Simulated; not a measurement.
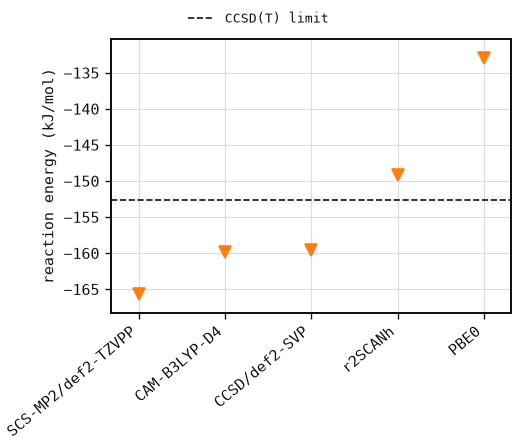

Electronic reaction energy of AlSiH₄OCl (O[SiH2][AlH][Cl]) + BH₃SO (OBS) → AlBH₃SOCl (SB[O][AlH][Cl]) + SiH₄O (O[SiH3]) (SMILES in brackets) at several levels (functionals in def2-TZVPP unless a basis is named), isolated molecules at PBE0-D4 triple-zeta geometries, minima by their frequencies, no zero-point or thermal terms. The line is frozen-core CCSD(T) at the basis limit (MP2 extrapolated from triple and quadruple zeta, plus CCSD(T) less MP2 in a smaller set). No dispersion term is added to r2SCANh and PBE0. The distance of SCS-MP2/def2-TZVPP and CCSD/def2-SVP to the limit includes basis error.

Q: Which level comes closest to the line (CCSD(T) limit), and which misses most?

A: Closest r2SCANh (−149.1 kJ/mol), against −152.7 kJ/mol; farthest PBE0 (−133.0 kJ/mol).

Q: Give the values.

A:
| level | kJ/mol | less CCSD(T) limit |
| --- | --- | --- |
| SCS-MP2/def2-TZVPP | −165.6 | −13.0 |
| CAM-B3LYP-D4 | −159.9 | −7.2 |
| CCSD/def2-SVP | −159.6 | −6.9 |
| r2SCANh | −149.1 | 3.5 |
| PBE0 | −133.0 | 19.7 |
| CCSD(T) limit | −152.7 | 0.0 |

Caveats: one conformer of each flexible molecule.
